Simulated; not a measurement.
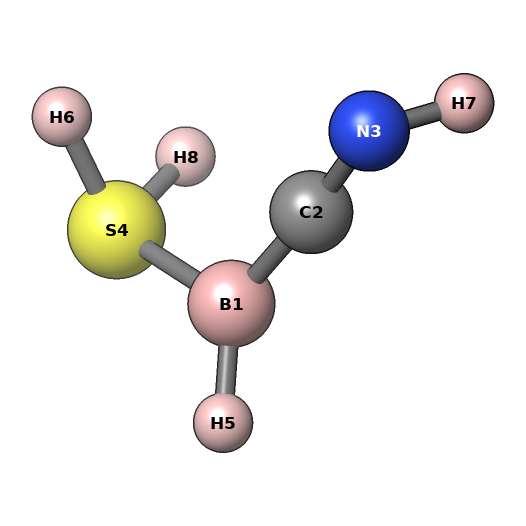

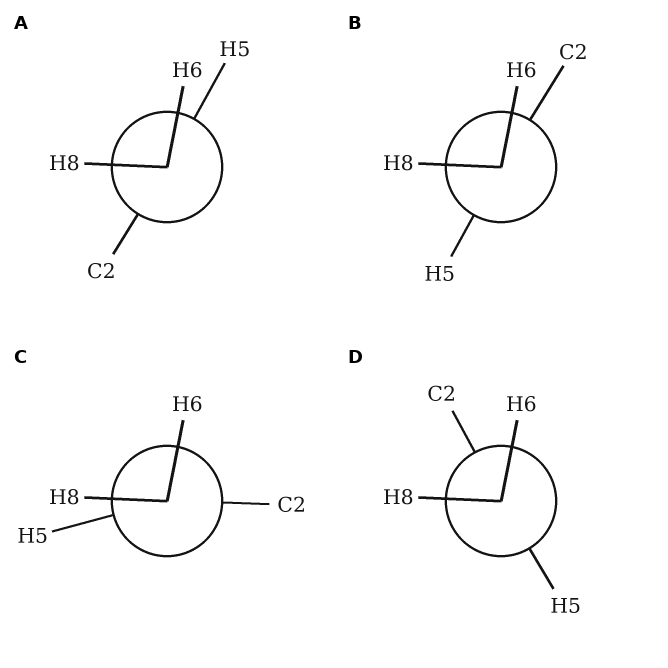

Distant atoms are faded towards the background colour. Bonds that would overlap in a projection are set slightly apart. Computed geometry: PBE0-D4/def2-TZVP optimisation. No frequency run is at hand to confirm it as a minimum.

> Which Newman projection shows the view along S4–B1, with S4 in front?

D. The torsion angle H6–S4–B1–C2 is −40°, synclinal (gauche).

The PBE0-D4/def2-TZVP run behind this (8 atoms in its input) took 48 s (wall time) on 2 threads of Arm Neoverse V2. The host was shared, and the program was a development build.
